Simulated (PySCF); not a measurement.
**BPH4 (SMILES BP) at FCI/STO-3G**

Aim: the vertical singlet–triplet gap of BPH4 at FCI/STO-3G, from 2 runs. 

The results are computed with PySCF 2.14.0.

4 further runs of the same task are left out: 4 set aside as unsound or not needed.

## (1) The molecule

BPH4 has 6 atoms, charge 0, and is taken as a singlet. SMILES: `BP`. The shape is that of a GFN2-xTB optimisation.

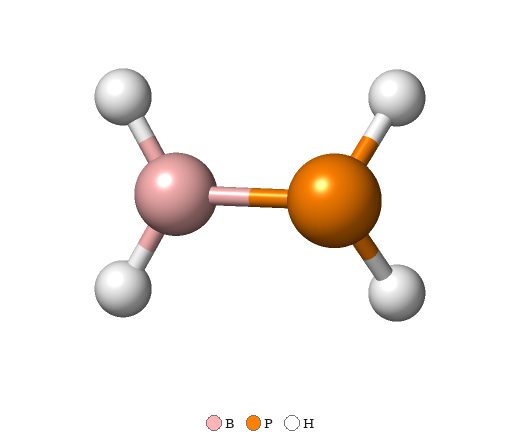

The structure, seen from a chosen angle (boron pink, phosphorus orange, hydrogen white).

## (2) The energy at FCI/STO-3G

Contents of input.py:

```python
from pyscf import gto, scf, mcscf
from pyscf import fci

molecule = gto.M(
    atom='''
B      0.002660    -0.867960     0.118880
P      0.378740     0.928770     0.259630
H     -0.777460    -1.351190     0.842930
H      0.659230    -1.540870    -0.575930
H      0.599110     1.319050    -1.043720
H     -0.862270     1.512200     0.398210
''',
    basis='sto-3g',
    max_memory=1860,
    verbose=4,
)

calc0 = scf.RHF(molecule)
calc0.conv_tol = 1e-10
calc0.kernel()
if not calc0.converged:
    calc0 = calc0.newton().run(calc0.mo_coeff, calc0.mo_occ)

cas = mcscf.CASCI(calc0, calc0.mo_coeff.shape[-1] - 6, (molecule.nelec[0] - 6, molecule.nelec[1] - 6))  # full CI above the frozen core
cas.fcisolver = fci.direct_spin0.FCI(molecule)  # even spin states alone
cas.kernel()
print('<S^2> = %.4f' % cas.fcisolver.spin_square(cas.ci, cas.ncas, cas.nelecas)[0])
energy = cas.e_tot
print('E(%s) = %.9f' % ('FCI', energy))
```

Launch:

```console
$ OMP_NUM_THREADS=1 python input.py
```

The log of the run:

```text
PySCF version 2.14.0

[INPUT] num. atoms = 6
[INPUT] num. electrons = 24
[INPUT] charge = 0
[INPUT] spin (= nelec alpha-beta = 2S) = 0
[INPUT] symmetry False subgroup None
[INPUT] Mole.unit = angstrom
[INPUT] Symbol           X                Y                Z      unit          X                Y                Z       unit  Magmom
[INPUT]  1 B      0.002660000000  -0.867960000000   0.118880000000 AA    0.005026671491  -1.640206687077   0.224650641688 Bohr   0.0
[INPUT]  2 P      0.378740000000   0.928770000000   0.259630000000 AA    0.715714872418   1.755120932712   0.490629593721 Bohr   0.0
[INPUT]  3 H     -0.777460000000  -1.351190000000   0.842930000000 AA   -1.469186472804  -2.553379042251   1.592906842180 Bohr   0.0
[INPUT]  4 H      0.659230000000  -1.540870000000  -0.575930000000 AA    1.245764153097  -2.911822293559  -1.088349966921 Bohr   0.0
[INPUT]  5 H      0.599110000000   1.319050000000  -1.043720000000 AA    1.132153818488   2.492643244608  -1.972344950731 Bohr   0.0
[INPUT]  6 H     -0.862270000000   1.512200000000   0.398210000000 AA   -1.629454145429   2.857643845567   0.752507840063 Bohr   0.0

nuclear repulsion = 46.9148282571465
number of shells = 12
number of NR pGTOs = 54
number of NR cGTOs = 18
basis = sto-3g
ecp = {}

******** <class 'pyscf.scf.hf.RHF'> ********
method = RHF
initial guess = minao
damping factor = 0
level_shift factor = 0
DIIS = <class 'pyscf.scf.diis.CDIIS'>
diis_start_cycle = 1
diis_space = 8
diis_damp = 0
SCF conv_tol = 1e-10
SCF conv_tol_grad = None
SCF max_cycles = 50
direct_scf = True
direct_scf_tol = 1e-13
Set gradient conv threshold to 1e-05
Initial guess from minao.
init E= -363.329197308116
  HOMO = -0.211465542011155  LUMO = 0.115340137641072  gap/eV = 8.89284
cycle= 1 E= -363.566282772348  delta_E= -0.237  |g|= 0.202  |ddm|= 2.55
  HOMO = -0.255509938359257  LUMO = 0.226092367200463  gap/eV = 13.10507
cycle= 2 E= -363.585730718818  delta_E= -0.0194  |g|= 0.0499  |ddm|= 0.373
  HOMO = -0.278579528152777  LUMO = 0.246621200203007  gap/eV = 14.29144
cycle= 3 E= -363.587162309444  delta_E= -0.00143  |g|= 0.0147  |ddm|= 0.109
  HOMO = -0.275873244068391  LUMO = 0.242575978325443  gap/eV = 14.10772
cycle= 4 E= -363.587303825174  delta_E= -0.000142  |g|= 0.00282  |ddm|= 0.0355
  HOMO = -0.275330864649156  LUMO = 0.243773921508645  gap/eV = 14.12556
cycle= 5 E= -363.587313244029  delta_E= -9.42e-06  |g|= 0.000724  |ddm|= 0.01
  HOMO = -0.275567635127205  LUMO = 0.243593104190319  gap/eV = 14.12708
cycle= 6 E= -363.587313876222  delta_E= -6.32e-07  |g|= 9.9e-05  |ddm|= 0.00316
  HOMO = -0.275559902744576  LUMO = 0.243607843459411  gap/eV = 14.12727
cycle= 7 E= -363.587313888094  delta_E= -1.19e-08  |g|= 2.84e-05  |ddm|= 0.000406
  HOMO = -0.275554481143185  LUMO = 0.243605783008865  gap/eV = 14.12707
cycle= 8 E= -363.587313889276  delta_E= -1.18e-09  |g|= 8.35e-06  |ddm|= 0.000112
  HOMO = -0.275554463097631  LUMO = 0.243605341653505  gap/eV = 14.12706
cycle= 9 E= -363.587313889387  delta_E= -1.11e-10  |g|= 1.13e-06  |ddm|= 3.59e-05
  HOMO = -0.275554392390505  LUMO = 0.243605286679246  gap/eV = 14.12705
cycle= 10 E= -363.587313889389  delta_E= -1.82e-12  |g|= 1.07e-07  |ddm|= 4.69e-06
  HOMO = -0.275554340914789  LUMO = 0.243605318816419  gap/eV = 14.12705
Extra cycle  E= -363.587313889388  delta_E= 2.27e-13  |g|= 3.49e-08  |ddm|= 2.49e-07
converged SCF energy = -363.587313889388

******** <class 'pyscf.mcscf.casci.CASCI'> ********
CAS (6e+6e, 12o), ncore = 6, nvir = 0
natorb = False
canonicalization = True
sorting_mo_energy = False
******** <class 'pyscf.fci.direct_spin0.FCISolver'> ********
max. cycles = 100
conv_tol = 1e-10
davidson only = False
linear dependence = 1e-14
level shift = 0.001
max iter space = 12
nroots = 1
pspace_size = 400
spin = None
Density matrix diagonal elements [1.9885597  1.97805005 1.97553323 1.97226935 1.96933407 1.95900093
 0.03763214 0.03054671 0.02678717 0.02503677 0.0194627  0.01778717]
CASCI converged
CASCI E = -363.689964376792  E(CI) = -26.5553002046535  S^2 = 0.0000000
<S^2> = 0.0000
E(FCI) = -363.689964377
```

Run time: 17 s. Hardware: 1 thread of Arm Neoverse N1, shared host; peak memory 0.3 GiB.

## (3) The triplet

Contents of job.py:

```python
from pyscf import gto, scf, mcscf

mol = gto.Mole()
mol.atom = '''
B        0.002660      -0.867960       0.118880
P        0.378740       0.928770       0.259630
H       -0.777460      -1.351190       0.842930
H        0.659230      -1.540870      -0.575930
H        0.599110       1.319050      -1.043720
H       -0.862270       1.512200       0.398210
'''
mol.max_memory = 1860
mol.spin = 2
mol.verbose = 3
mol.basis = 'sto-3g'
mol.build()

mf = scf.ROHF(mol)
mf.conv_tol = 1e-10
mf.kernel()
if not mf.converged:
    mf = mf.newton().run(mf.mo_coeff, mf.mo_occ)

cas = mcscf.CASCI(mf, mf.mo_coeff.shape[-1] - 6, (mol.nelec[0] - 6, mol.nelec[1] - 6))  # full CI above the frozen core
cas.fix_spin_(ss=2.0)
cas.kernel()
e_tot = cas.e_tot
print(f'total energy: {e_tot:.8f} hartree')
```

Launch:

```console
$ OMP_NUM_THREADS=1 python job.py
```

The log of the run:

```text
converged SCF energy = -363.425556401511
CASCI E = -363.518807299125  E(CI) = -26.3837072296044  S^2 = 2.0000000
total energy: -363.51880730 hartree
```

It took 18 s on 1 thread of Arm Neoverse N1, shared host; peak memory 0.25 GiB.

## (4) What came out

Level: FCI/STO-3G, 6 core orbitals frozen.

```
                                            quantity          value
                               singlet: total energy  -363.68996 Eh
       singlet: dipole moment (Hartree–Fock density)         0.71 D
        singlet: HOMO energy (Hartree–Fock orbitals)       -7.50 eV
        singlet: LUMO energy (Hartree–Fock orbitals)        6.63 eV
      singlet: HOMO–LUMO gap (Hartree–Fock orbitals)       14.13 eV
singlet: correlation energy (6 core orbitals frozen)     -102.7 mEh
                               triplet: total energy  -363.51881 Eh
       triplet: dipole moment (Hartree–Fock density)         5.58 D
triplet: correlation energy (6 core orbitals frozen)      -93.3 mEh
    vertical energy of the triplet above the singlet       4.657 eV
```

What this shows: At this shape the triplet lies 4.66 eV (107 kcal/mol) above the singlet. In a minimal basis such a difference can be off by several eV, whatever the method. Mulliken charges (singlet) of the mean-field density run from -0.10 on H5 to +0.28 on P2.
